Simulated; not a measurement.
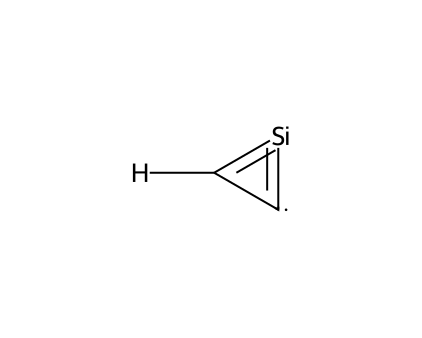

Simulated data, not a measurement (program: the program).

Skeletal drawing of a molecule. Charge 0, doublet.

> Transcribe the drawing into SMILES.

[C]1=[Si]=C1

> What is the molecular formula?

C2HSi.

> An optimisation with PBE0-D4/def2-TZVP gave a structure of which point group?

Cs.

Run time: the PBE0-D4/def2-TZVP relaxation behind this (4 atoms in its input) took 11 s (wall time) on 2 threads of Arm Neoverse V2. The host was shared, so the time is rough. The program was a development build.
